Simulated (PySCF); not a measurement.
## Electronic structure of C5H13AlO (SMILES C=[C](C)[AlH2-][O+](C)C) in real space

```yaml
atoms:
  - { symbol: C, position_ang: [1.2572, 0.4879, -1.8489] }
  - { symbol: C, position_ang: [1.5498, 0.1510, -0.5911] }
  - { symbol: C, position_ang: [2.8177, 0.6909, 0.0306] }
  - { symbol: Al, position_ang: [0.4431, -1.0047, 0.6354] }
  - { symbol: O, position_ang: [-1.3375, -0.4400, 0.2737] }
  - { symbol: C, position_ang: [-2.4154, -1.1416, -0.3026] }
  - { symbol: C, position_ang: [-1.6163, 0.9118, 0.5558] }
  - { symbol: H, position_ang: [0.3704, 0.1088, -2.3408] }
  - { symbol: H, position_ang: [1.8850, 1.1304, -2.4584] }
  - { symbol: H, position_ang: [2.6688, 0.8332, 1.1038] }
  - { symbol: H, position_ang: [3.1381, 1.6324, -0.4164] }
  - { symbol: H, position_ang: [3.6207, -0.0375, -0.0900] }
  - { symbol: H, position_ang: [0.1477, -2.5181, 0.3347] }
  - { symbol: H, position_ang: [0.5177, -0.5712, 2.1475] }
  - { symbol: H, position_ang: [-3.2707, -1.1658, 0.3790] }
  - { symbol: H, position_ang: [-2.7156, -0.6829, -1.2492] }
  - { symbol: H, position_ang: [-2.0578, -2.1545, -0.4809] }
  - { symbol: H, position_ang: [-0.7091, 1.3227, 1.0000] }
  - { symbol: H, position_ang: [-2.4448, 0.9974, 1.2645] }
  - { symbol: H, position_ang: [-1.8542, 1.4605, -0.3596] }
```

Geometry: GFN2-xTB.

These are results of PBE0/pcSseg-1, SCF density, gas phase, non-relativistic (PySCF), not measurements.

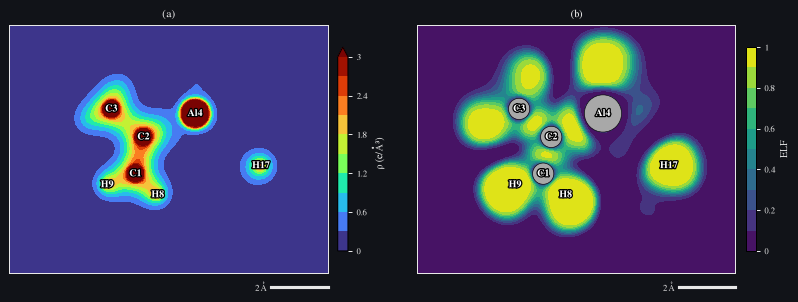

Figure 1. (a) total electron density; (b) ELF on the plane of atoms C2, C1 and H9. Grey discs cover the atomic cores in the ELF map.

Question: Describe what can be read from this map.

Answer:
- Atoms in the plane: C, Al and H.
- C–C (1.33 Å): ρ at the midpoint is about 2.3 e/Å³; the ELF peaks at about 0.95 between the atoms (a multiple bond).
- C–Al (2.02 Å): ρ is about 0.66 e/Å³ halfway; the ELF peaks at about 1 between the atoms (a polar covalent bond).
- C–H (1.08 Å): ρ is about 2 e/Å³ halfway; the ELF climbs to about 1 towards the hydrogen, as it does in any bond to H; a covalent bond by its length.
- C–C (1.51 Å): ρ at the midpoint is about 1.7 e/Å³; the ELF peaks at about 0.95 between the atoms, as expected for a shared electron pair.

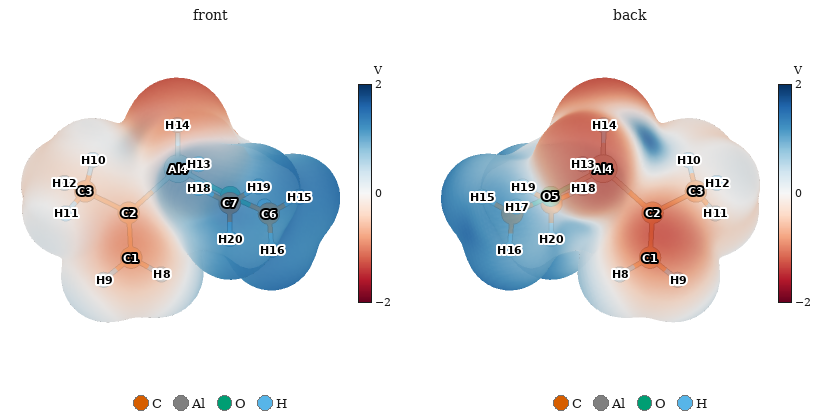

Figure 2. The molecular electrostatic potential painted on the density surface at 0.002 e/bohr³, seen from the front and from behind; red is negative and blue positive.

Question: Describe the electrostatic potential map.

Answer: The most negative region (about −1.3 V) lies over C1, C2, H13 and H14, the most positive (about +1.5 V) over the Al, C and H atoms.

Question: How polar is the molecule by this calculation?

Answer: Its dipole moment is 4.96 D.

Time and hardware: the PBE0/pcSseg-1 NMR shielding run behind this (20 atoms in its input) took 52 s of wall time on one thread of Intel Xeon Platinum 8259CL, with a peak memory of 1 GiB. The host was shared, so the time is rough.
